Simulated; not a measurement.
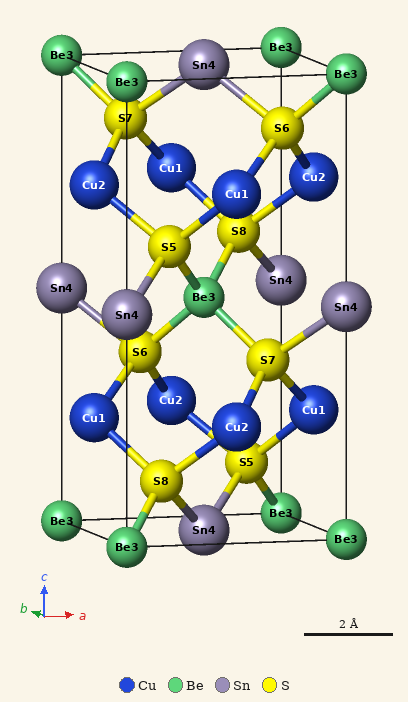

Fig. 1: The structure (ball-and-stick view of the cell 2 times as large as that of the calculation, set on its symmetry axes, seen slightly off an axis; atoms are numbered from 1 in the order of the input). An atom can appear more than once, as a periodic image.

**Run report: BeCu$_{2}$SnS$_{4}$, single-point calculation**

BeCu$_{2}$SnS$_{4}$ (8 atoms in the cell), computed with DFT, PBE, plane waves, PAW, no spin polarisation.

The structure was built on a prototype by a generator; it need not be a known phase. The geometry comes from this level: r2SCAN. It belongs to a series of runs on one base structure; here: low cutoff and coarse mesh. Figures and captions count atoms from 1; the log counts them from 0 in places.

The input
```yaml
crystal:
  lattice:
    - [-2.6150943882, 2.6150943882, 5.3563488621]
    - [2.6150943882, -2.6150943882, 5.3563488621]
    - [2.6150943882, 2.6150943882, -5.3563488621]
  atoms:
    - { symbol: Cu, position: [0.75, 0.25, 0.5] }
    - { symbol: Cu, position: [0.25, 0.75, 0.5] }
    - { symbol: Be, position: [0.0, 0.0, 0.0] }
    - { symbol: Sn, position: [0.5, 0.5, 0.0] }
    - { symbol: S, position: [0.9012149747, 0.9012149747, 0.5514334072] }
    - { symbol: S, position: [0.0987850253, 0.6502184325, 0.0] }
    - { symbol: S, position: [0.6502184325, 0.0987850253, 0.0] }
    - { symbol: S, position: [0.3497815675, 0.3497815675, 0.4485665928] }
kpoints:
  mp_grid: { grid: [4, 4, 4] }
  band_path:
    path:
      - [0.0, 0.0, 0.0]
      - [0.0, 0.0, 0.5]
      - [0.25, 0.25, 0.25]
      - [0.0, 0.5, 0.0]
      - [0.5, 0.5, -0.5]
      - [0.3095905009, 0.6904094991, -0.3095905009]
      - [-0.3095905009, 0.3095905009, 0.3095905009]
      - [-0.1191810018, 0.1191810018, 0.5]
      - [0.5, 0.5, -0.1191810018]
    npoints: 1
hamiltonian:
  xc: pbe
scf:
  occupations: { method: fermi_dirac, width: 0.02 }
  n_extra_bands: 6
output:
  forces: true
  stress: true
  eigenvalues: true
basis:
  ecutwfc: 260
```

Machine: 2 threads of Arm Neoverse V1, 24 GiB of memory available, shared host.

Command:
```bash
dft run input.yaml --threads 2 --pin off --max-ram 3686MiB --backend cpu --events-out ev --progress --plain --runs-dir out
```

What the program printed
```
Warning: basis.ecutwfc = 260 eV is below the records' recommended 420 eV, and the density's cutoff is lower with it unless basis.ecutrho_ratio is high enough to keep the records' density cutoff: compare with a run at a higher cutoff
scf.n_extra_bands = 6 over 39 filled bands (N_el = 78.0): the run solves 45 bands
Engine: dft, aarch64-unknown-linux-gnu
Pseudopotentials: kind: paw
Pseudopotential: Cu, paw, valence charge 19, recommended cutoff 420 eV (normal), Cu.paw
Pseudopotential: Be, paw, valence charge 2, recommended cutoff 420 eV (normal), Be.paw
Pseudopotential: Sn, paw, valence charge 14, recommended cutoff 420 eV (normal), Sn.paw
Pseudopotential: S, paw, valence charge 6, recommended cutoff 420 eV (normal), S.paw
Functional definition: PBE
  parameter kappa = 0.804
  parameter beta = 0.06672455060314922
  exchange = pbe_x(kappa = kappa, mu = beta*pi^2/3)
  correlation = pbe_c(beta = beta)
Crystal: 8 atoms, lattice volume = 146.522 Å³
Basis set: ecut = 260 eV, 1403 PW (Γ), exchange–correlation on 72×72×72 points (8 copies of the dense FFT grid, shifted against one another)
Bands: 45, of which v1, the nominal top of the filled ones, is band 39 counted from 1 (38 counted from 0)
Symmetry: 8 space group operations
Space group: I-42m (ITA 121), of the structure as read, at distance tolerance 5.3e-5 Å
k-points: 13 of 64 (time reversal used)
Non-local potential: Cu, projectors of the file, l = 0: 3, l = 1: 2, l = 2: 3, l = 3: 1
Non-local potential: Be, projectors of the file, l = 0: 2, l = 1: 2, l = 2: 1
Non-local potential: Sn, projectors of the file, l = 0: 2, l = 1: 2, l = 2: 2, l = 3: 2
Non-local potential: S, projectors of the file, l = 0: 2, l = 1: 2, l = 2: 2
PAW form: soft (Blöchl's): semilocal exchange-correlation on the pseudo side does not see the compensation charge
PAW one-centre angular grid: Cu, 590 points (default); XC on 64 Gauss nodes
PAW one-centre angular grid: Be, 110 points (default); XC on 64 Gauss nodes
PAW one-centre angular grid: Sn, 590 points (default); XC on 64 Gauss nodes
PAW one-centre angular grid: S, 110 points (default); XC on 64 Gauss nodes
Initial density: superposition of atomic densities (neutral atoms: chi_scale 0, normalization atom), corrected by the library's trained network
Initial wavefunctions: pseudopotential atomic-orbital guess
Functional: x = pbe(κ = 0.804, μ = 0.2195149727645171), c = pbe(β = 0.06672455060314922)
SCF iter   1: F=—  HF=-22976.056015 eV  |F-HF|=—  |Δ(HF+E_count)|=         —  Δρ=1.12e-2  dr2=5.71e-2  ethr=1.77e-3  ⟨swp⟩=8.0  Hψ=2514  notcnv=0
preconditioner: auto → Resta (q_TF=auto, 2.456 Å⁻¹)  ε∞=5.9  [insulator: Δε(μ)=0.098 eV  Ē_g=10.926 eV  σ=0.020 eV  W_gap=0.83  n_scr=36 (ndim 8)  ℏωp=24.2 eV  f_vac=0.013  D(μ)=0.32/eV (n_scr^D=0)  ε∞_Penn≈5.9]
SCF iter   2: F=—  HF=-22976.022600 eV  |F-HF|=—  |Δ(HF+E_count)|=   3.34e-2  Δρ=4.06e-2  dr2=1.67e0  ethr=7.32e-5  ⟨swp⟩=3.0  Hψ=1494  notcnv=0  defer=19
SCF iter   3: F=—  HF=-22975.829047 eV  |F-HF|=—  |Δ(HF+E_count)|=   1.94e-1  Δρ=3.05e-3  dr2=8.33e-3  ethr=7.32e-5  ⟨swp⟩=3.1  Hψ=1300  notcnv=0  defer=22
SCF iter   4: F=—  HF=-22975.780626 eV  |F-HF|=—  |Δ(HF+E_count)|=   4.84e-2  Δρ=2.44e-3  dr2=3.69e-3  ethr=1.07e-5  ⟨swp⟩=2.2  Hψ=1129  notcnv=0  defer=22
SCF iter   5: F=—  HF=-22975.778669 eV  |F-HF|=—  |Δ(HF+E_count)|=   1.96e-3  Δρ=2.41e-4  dr2=7.54e-5  ethr=4.74e-6  ⟨swp⟩=2.0  Hψ=1124  notcnv=0  defer=22
SCF iter   6: F=—  HF=-22975.778549 eV  |F-HF|=—  |Δ(HF+E_count)|=   1.20e-4  Δρ=1.06e-4  dr2=1.89e-5  ethr=9.66e-8  ⟨swp⟩=2.0  Hψ=1080  notcnv=0  defer=22
SCF iter   7: F=—  HF=-22975.778553 eV  |F-HF|=—  |Δ(HF+E_count)|=   4.24e-6  Δρ=2.74e-5  dr2=1.30e-6  ethr=2.43e-8  ⟨swp⟩=2.0  Hψ=846  notcnv=0  defer=22
SCF iter   8: F=-22975.778554 eV  HF=-22975.778554 eV  |F-HF|=1.03e-8  |Δ(HF+E_count)|=   8.25e-7  Δρ=6.41e-6  dr2=7.55e-8  ethr=1.28e-10  ⟨swp⟩=8.7  Hψ=2548  notcnv=0
SCF 1 converged in 8 iterations: F = -22975.778554 eV  dr2 = 7.55e-8
  greatest PAW one-centre occupation: 1.002 electrons in one spin orbital (limit 2), on the Cu atom at site 1 (counted from 0), in its partial waves of l = 1
NSCF: frozen V_eff on 9 k-points
SCF converged after 8 iterations
Free energy (F): -22975.778554 eV
Harris-Foulkes:  -22975.778554 eV  (|F-HF|=1.03e-8)
Internal energy: -22975.778471 eV  (E = F + TS)
E sigma→0 (E₀):  -22975.778512 eV
Entropy (-TS):   -0.000083 eV (-0.010 meV/atom)
Fermi energy:    8.470021 eV
--- Per-component energies (eV) ---
  E_band       = -1108.434781
  E_kinetic    = 1243.428945
  E_local      = -13535.777505  (includes V_loc(G=0)·N_el)
  E_nonlocal   = 945.897079
  E_hartree    = 6182.315581
  E_xc         = -966.627409
  E_vxc        = -693.851109  (∫ρ·V_xc dr)
  E_paw        = -9998.923365  (= ΣΔE_a)
  E_vpaw       = -1432.705821  (= ΣTr[D̂ρ^β])
  E_aug_tail   = -0.029049  (compensation charges beyond the density's cutoff)
  E_ewald      = -6846.062749
  E_smearing   = -0.000083  (= −TS)
  E_closure    = 0.000000  (closes the sum)
  Σ components = -22975.778554   (vs F -22975.778554, Δ=0.00e0)
--- Forces (eV/Å), atoms counted from 1 ---
  atom   1  Cu     0.00000000     0.00000000    -0.00000000
  atom   2  Cu     0.00000000     0.00000000     0.00000000
  atom   3  Be     0.00000000     0.00000000     0.00000000
  atom   4  Sn     0.00000000     0.00000000    -0.00000000
  atom   5  S      0.15409840     0.15409840    -0.08052407
  atom   6  S      0.15409840    -0.15409840     0.08052407
  atom   7  S     -0.15409840     0.15409840     0.08052407
  atom   8  S     -0.15409840    -0.15409840    -0.08052407
  max |Σ_I F_I| component: 5.55e-17 eV/Å
--- Stress (GPa, compression-positive) ---
        2.830275       0.000000       0.000000
        0.000000       2.830275       0.000000
        0.000000       0.000000       2.909679
  P = ⅓ Tr σ = 2.8567 GPa (28.567 kbar)
--- Band table (eV; the first three rows and the last of 13) ---
  k-point 0: bands = ["-103.8380", "-103.8234", "-61.2227", "-61.2227", "-61.2095", "-61.2095", "-61.1661", "-61.1551", "-14.2153", "-14.2153", "-14.1957", "-14.1575", "-14.0998", "-6.3854", "-4.7238", "-4.5949", "-4.5949", "0.3084", "2.2857", "2.6786", "3.4261", "3.9136", "3.9136", "3.9393", "4.3386", "4.3386", "4.6518", "4.9414", "4.9414", "6.1356", "6.2530", "6.2707", "6.2707", "6.3971", "6.4305", "6.5368", "7.9270", "8.3667", "8.3667", "8.5594", "10.0539", "11.5944", "12.0657", "12.0657", "13.4980"]
  k-point 1: bands = ["-103.8289", "-103.8255", "-61.2208", "-61.2181", "-61.2119", "-61.2105", "-61.1622", "-61.1551", "-14.2159", "-14.2150", "-14.1903", "-14.1545", "-14.1031", "-6.0022", "-4.9715", "-4.7676", "-4.6892", "0.3729", "2.3618", "2.5469", "3.0699", "3.4356", "4.0059", "4.2021", "4.5154", "4.5488", "4.5519", "4.6192", "4.9509", "6.2044", "6.2409", "6.2865", "6.3779", "6.7945", "6.8246", "6.9771", "7.3036", "7.4553", "8.2073", "9.3881", "11.1960", "11.8256", "12.3290", "12.6571", "13.2268"]
  k-point 2: bands = ["-103.8261", "-103.8236", "-61.2162", "-61.2151", "-61.2144", "-61.2090", "-61.1568", "-61.1554", "-14.2177", "-14.2064", "-14.1905", "-14.1554", "-14.1029", "-5.4083", "-5.1438", "-4.9783", "-4.9300", "0.0195", "2.0442", "2.0555", "3.0997", "3.6734", "4.0308", "4.5474", "4.6671", "4.7371", "4.7784", "4.9194", "5.0108", "6.2502", "6.2545", "6.5088", "6.5296", "6.6289", "6.6947", "6.9802", "7.6552", "7.8897", "8.0900", "8.7158", "11.0763", "11.5388", "12.6787", "13.0201", "13.2839"]
  k-point 12: bands = ["-103.8287", "-103.8096", "-61.2148", "-61.2148", "-61.2132", "-61.2132", "-61.1563", "-61.1291", "-14.2096", "-14.2096", "-14.1924", "-14.1461", "-14.1028", "-5.9235", "-5.3970", "-4.6103", "-4.6103", "0.1726", "2.8558", "2.9853", "3.6537", "3.8874", "4.1260", "4.1260", "4.1875", "4.1875", "4.6572", "5.3784", "5.3784", "5.8886", "6.2426", "6.4156", "6.4700", "6.5240", "6.5240", "6.8141", "7.0378", "7.6316", "7.6316", "9.1742", "10.1121", "10.3263", "10.3263", "12.2132", "12.6172"]
```

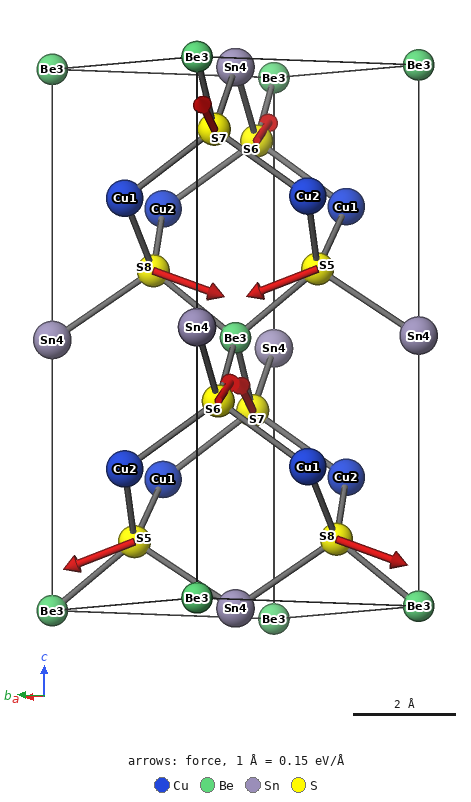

Fig. 2: Forces on the atoms as red arrows (ball-and-stick view of the cell 2 times as large as that of the calculation, set on its symmetry axes, seen at an oblique angle; atoms are numbered from 1 in the order of the input). The largest act on all 4 S atoms (0.23 eV/Å). The geometry is not a stationary point of this energy.

Results in brief

```json
{"quantity": "outcome", "value": "converged"}
{"quantity": "space group (tolerance 0.01 Å)", "value": "I-42m (121)"}
{"quantity": "electrons treated", "value": "78"}
{"quantity": "free energy", "value": "−22975.7786 eV"}
{"quantity": "Fermi energy", "value": "8.470 eV"}
{"quantity": "band gap", "value": "0.19 eV"}
{"quantity": "pressure", "value": "2.86 GPa"}
{"quantity": "largest force (length of the vector)", "value": "0.232 eV/Å"}
{"quantity": "wall time", "value": "4.7 s (CPU time 9.1 s)"}
{"quantity": "peak memory", "value": "0.35 GiB"}
```

Remarks

The program warns: the cutoff is below the recommended one.
